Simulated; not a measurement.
**Single-point calculation of Hf5C4**

Hf5C4 (slab, 9 atoms in the cell), computed with DFT, PBE, plane waves, PAW, Ueff = 1 eV on Hf d.

The run did not end well. Figures and captions count atoms from 1; the log counts them from 0 in places.

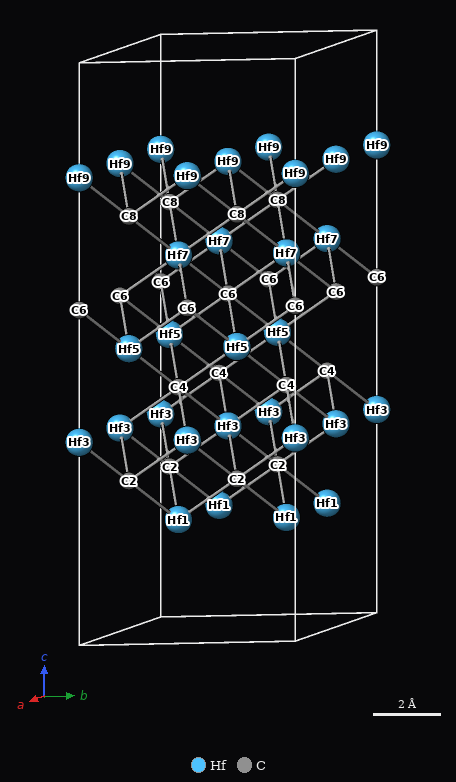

The structure (ball-and-stick view of the 2 × 2 repeat of the cell, with the vacuum cut short, seen slightly off an axis; atoms are numbered from 1 in the order of the input).

## The input
```yaml
crystal:
  lattice:
    - [3.2891025626, 0.0, 0.0]
    - [-1.6445512813, 2.8484463749, 0.0]
    - [0.0, 0.0, 25.7421639869]
  atoms:
    - { symbol: Hf, position: [0.3333333333, 0.6666666667, 0.2913507972] }
    - { symbol: C, position: [0.6666666667, 0.3333333333, 0.3435130979] }
    - { symbol: Hf, position: [0.0, 0.0, 0.3956753986] }
    - { symbol: C, position: [0.3333333333, 0.6666666667, 0.4478376993] }
    - { symbol: Hf, position: [0.6666666667, 0.3333333333, 0.5] }
    - { symbol: C, position: [0.0, 0.0, 0.5521623007] }
    - { symbol: Hf, position: [0.3333333333, 0.6666666667, 0.6043246014] }
    - { symbol: C, position: [0.6666666667, 0.3333333333, 0.6564869021] }
    - { symbol: Hf, position: [0.0, 0.0, 0.7086492028] }
basis:
  ecutwfc: 420
kpoints:
  mp_grid: { grid: [12, 12, 1] }
hamiltonian:
  xc: pbe
  hubbard: { sites: [{ species: Hf, l: d, u_eff: 1.0 }], double_counting: fll }
scf:
  occupations: { method: gaussian, width: 0.1 }
  algorithm: direct_min
output:
  forces: true
  eigenvalues: true
efield:
  axis: 3
  dipole_correction: true
  ramp_width: 0.04
```

Machine: 2 threads of Arm Neoverse V1, 24 GiB of memory available, shared host.

Run as:
```bash
dft run input.yaml --threads 2 --pin off --max-ram 5632MiB --backend cpu --events-out ev --progress --plain --runs-dir out
```

## What the program printed
```
Hf: projections on atomic orbitals take those of the free atom [Kr 4d10] 4f14 5s2 5p6 5d2 6s2, of charge +0.00 (hamiltonian.pseudopotentials.projection_atoms); the dataset's partial waves leave at most 4.9e-5 of an orbital's norm unspanned inside its sphere
C: projections on atomic orbitals take those of the free atom [He] 2s2 2p2, of charge +0.00 (hamiltonian.pseudopotentials.projection_atoms); the dataset's partial waves leave at most 3.7e-9 of an orbital's norm unspanned inside its sphere
Engine: dft, aarch64-unknown-linux-gnu
Pseudopotentials: kind: paw
Pseudopotential: Hf, paw, valence charge 26, recommended cutoff 420 eV (normal), Hf.paw
Pseudopotential: C, paw, valence charge 4, recommended cutoff 420 eV (normal), C.paw
Functional definition: PBE
  parameter kappa = 0.804
  parameter beta = 0.06672455060314922
  exchange = pbe_x(kappa = kappa, mu = beta*pi^2/3)
  correlation = pbe_c(beta = beta)
davidson cushion auto → on  (block headroom 15 < Hubbard manifold empty extent 20; pin scf.eigensolver.cushion to override)
Crystal: 9 atoms, lattice volume = 241.174 Å³
Basis set: ecut = 420 eV, 4827 PW (Γ), exchange–correlation on 48×48×360 points (8 copies of the dense FFT grid, shifted against one another)
Bands: 88, of which v1, the nominal top of the filled ones, is band 73 counted from 1 (72 counted from 0)
Symmetry: 6 space group operations
k-points: 19 of 144 (time reversal used)
Non-local potential: Hf, projectors of the file, l = 0: 3, l = 1: 2, l = 2: 2, l = 3: 3
Non-local potential: C, projectors of the file, l = 0: 2, l = 1: 2, l = 2: 1
PAW form: soft (Blöchl's): semilocal exchange-correlation on the pseudo side does not see the compensation charge
PAW one-centre angular grid: Hf, 590 points (default); XC on 64 Gauss nodes
PAW one-centre angular grid: C, 110 points (default); XC on 64 Gauss nodes
Initial density: superposition of atomic densities (neutral atoms: chi_scale 0, normalization atom)
Initial wavefunctions: pseudopotential atomic-orbital guess
Functional: x = pbe(κ = 0.804, μ = 0.2195149727645171), c = pbe(β = 0.06672455060314922)
iter 1 solved again at ethr=9.22e-2 eV; its pass at ethr=1.00e-1 eV (dr2=1.35e2 eV) is discarded
SCF iter   1: F=—  HF=-79624.870364 eV  |F-HF|=—  |Δ(HF+E_count)|=         —  Δρ=1.08e-1  dr2=1.34e2  ethr=9.22e-2  p=0.000 e·Å  D=9.94e-14 V/Å  ΔV_dip=-0.00 eV  dr2_dipole=3.89e-9  V_vac-E_F(+/−)=6.86/6.86 eV  ⟨swp⟩=2.1  Hψ=8005  notcnv=0
efield: sawtooth ramp at fractional position 0.9800 (placed from the atoms, in the widest stretch of the axis that holds none; the zero of the levels goes with the place), width 0.0400; the density the first Hamiltonian is built on has a dipole p = 0.000 e·Å; the dipole correction subtracts the counter field D = 9.94e-14 V/Å, which shifts the + side's vacuum level by -0.00 eV against the − side's; the planar-averaged density in the ramp window peaks in size at 2.5e-7 e/Å³
preconditioner: auto → LDOS  [metal: Δε(μ)=0.089 eV  Ē_g=17.107 eV  σ=0.100 eV  W_gap=0.46  n_scr=74 (ndim 8)  ℏωp=27.9 eV  f_vac=0.444  D(μ)=1.92/eV (n_scr^D=8)  β→1.0]
SCF iter   2: F=—  HF=-79638.961923 eV  |F-HF|=—  |Δ(HF+E_count)|=    1.41e1  Δρ=1.35e-1  dr2=1.76e3  ethr=9.19e-2  p=-0.258 e·Å  D=-1.94e-1 V/Å  ΔV_dip=4.99 eV  dr2_dipole=1.14e3  V_vac-E_F(+/−)=1.71/-3.28 eV  ⟨swp⟩=7.4  Hψ=4662  notcnv=0  defer=3
SCF iter   3: F=—  HF=-79619.972658 eV  |F-HF|=—  |Δ(HF+E_count)|=    1.90e1  Δρ=4.81e-2  dr2=2.16e2  ethr=9.19e-2  p=0.179 e·Å  D=1.34e-1 V/Å  ΔV_dip=-3.46 eV  dr2_dipole=7.74e0  V_vac-E_F(+/−)=5.95/9.40 eV  ⟨swp⟩=3.3  Hψ=3808  notcnv=0
SCF iter   4: F=—  HF=-79611.266336 eV  |F-HF|=—  |Δ(HF+E_count)|=    8.71e0  Δρ=1.98e-2  dr2=5.42e1  ethr=9.19e-2  p=0.049 e·Å  D=3.70e-2 V/Å  ΔV_dip=-0.95 eV  dr2_dipole=4.67e1  V_vac-E_F(+/−)=3.59/4.55 eV  ⟨swp⟩=2.6  Hψ=3704  notcnv=0
iter 5 solved again at ethr=4.92e-4 eV; its pass at ethr=3.71e-2 eV (dr2=7.19e-1 eV) is discarded
SCF iter   5: F=—  HF=-79610.719912 eV  |F-HF|=—  |Δ(HF+E_count)|=   5.46e-1  Δρ=3.42e-3  dr2=7.17e-1  ethr=4.92e-4  p=0.004 e·Å  D=3.00e-3 V/Å  ΔV_dip=-0.08 eV  dr2_dipole=2.01e-1  V_vac-E_F(+/−)=4.49/4.57 eV  ⟨swp⟩=4.1  Hψ=7527  notcnv=0  defer=1
```

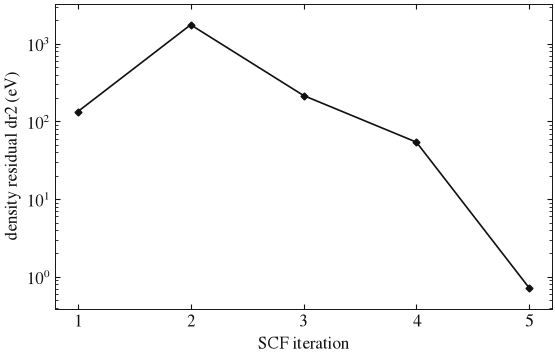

Convergence of the self-consistent field: density residual dr2 against the SCF iteration. The run ended after 5 iterations.

## What the run reported

```csv
quantity,value
outcome,stopped at the time limit
wall time,3.1 min (CPU time 6.1 min)
peak memory,1.4 GiB
```

## Diagnosis

Settings chosen away from the usual ones: hamiltonian.hubbard set to {"sites": [{"species": "Hf", "l": "d", "u_eff": 1.0}], "double_counting": "fll"}; scf.algorithm set to direct_min. The run was cut off by its time limit, so the output is incomplete.
